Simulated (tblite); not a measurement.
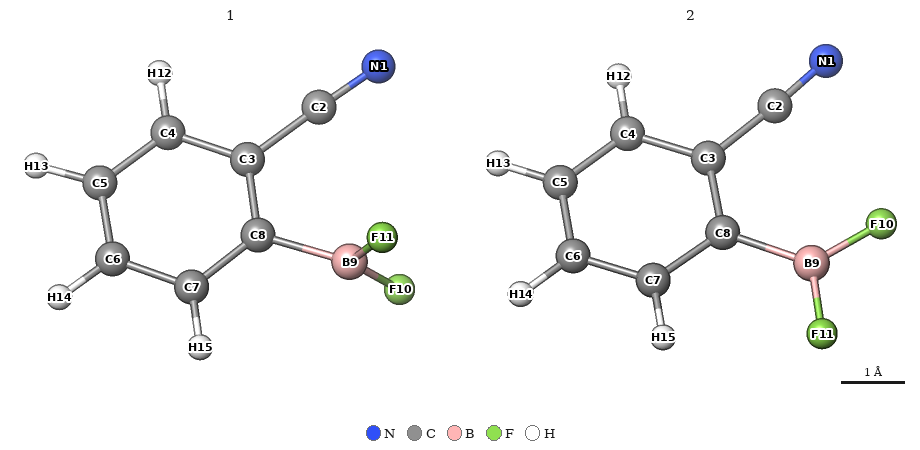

Two geometries of C$_{7}$H$_{4}$BF$_{2}$N, drawn at one scale. One is the start of a relaxation, the other its converged end. The picture is a ball-and-stick view, seen at a tilt.

Computed with GFN2-xTB geometry optimisation, gas phase in tblite. 

**Which geometry has the lower energy?**

Structure 2 is the relaxed one. F11 moves most after the best rigid fit: 1.67 Å. Largest moves by element: F 1.67 Å, N 0.39 Å, H 0.22 Å, C 0.21 Å, B 0.06 Å. Among the contacts that change: B9–F10 1.440 → 1.314 Å, B9–F11 1.431 → 1.321 Å, C3–C8 1.368 → 1.409 Å, C2–C3 1.452 → 1.417 Å. Among the angles between lasting bonds that change: F10–B9–F11 124.4° → 114.0°, C8–B9–F10 115.2° → 125.0°, C3–C8–B9 117.3° → 123.1°. Groups turn about C8–B9 by about 85°. Over 110 geometry steps the energy falls by 22.3 kcal/mol.

The GFN2-xTB geometry optimisation behind this (15 atoms in its input) took 1.2 s on one thread of Arm Neoverse N1, with a peak memory of 0.18 GiB. The host was shared with other jobs, which can slow a run.
